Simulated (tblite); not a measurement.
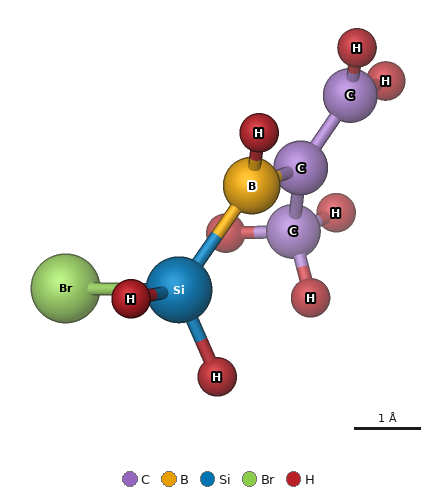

Fig. 1: The structure (ball-and-stick view, seen at a tilt). Bond lengths as drawn: Br–Si 2.26 Å, B–C 1.55 Å, B–H 1.17 Å, B–Si 1.95 Å, C–C 1.34 to 1.51 Å, C–H 1.08 to 1.09 Å and H–Si 1.47 Å.

# Relaxed scan of C3H8BBrSi

The run: relaxed scan of C3H8BBrSi, SMILES C=C(C)B[SiH2]Br. Method and program: GFN2-xTB relaxed scan under a harmonic restraint, gas phase (tblite 0.8.0).

**What the program printed**
```
point  coordinate     E/eV
  0    -74.200     -477.45892
  1    -59.400     -477.44478
  2    -44.500     -477.41613
  3    -29.500     -477.37700
  4    -14.400     -477.34497
  5      0.800     -477.33357
  6     16.100     -477.35068
  7     31.200     -477.38704
  8     46.000     -477.41918
  9     60.900     -477.43467
 10     75.800     -477.43644
 11     90.800     -477.43396
```

This output came from the following input.

**Input**
```
{"job": {"xc": "GFN2-xTB", "basis": "xTB", "coordinate": [["t", [4, 3, 1, 0], 0.25], ["t", [4, 3, 1, 2], 0.25], ["t", [11, 3, 1, 0], 0.25], ["t", [11, 3, 1, 2], 0.25]], "kind": "drive"}, "charge": 0, "multiplicity": 1}
C     -1.624154    -1.534646    -0.006897
C     -0.733659    -0.531851    -0.043543
C     -1.045937     0.694521    -0.858398
B      0.595793    -0.642294     0.740913
Si     1.942017     0.773275     0.758511
Br     2.706618     1.080532    -1.343970
H     -1.441136    -2.435661     0.554791
H     -2.564750    -1.492432    -0.536729
H     -0.956231     1.593476    -0.249018
H     -2.051520     0.654834    -1.272028
H     -0.340274     0.784583    -1.684078
H      0.785021    -1.634198     1.340755
H      1.522195     2.136481     1.107839
H      3.205339     0.552906     1.469687
```

The first line tells a small driver script what to run in tblite; the rest is the geometry in Å.

Launch command:
```bash
OMP_NUM_THREADS=1 python <driver script> task.json out
```

**Summary**

| quantity | value |
| --- | --- |
| outcome | converged |
| hardware | 1 CPU thread, shared host |
| wall time | 3.6 s |
| peak memory | 0.19 GiB |

Hardware used: one thread of Arm Neoverse V1. The machine was shared with other jobs.
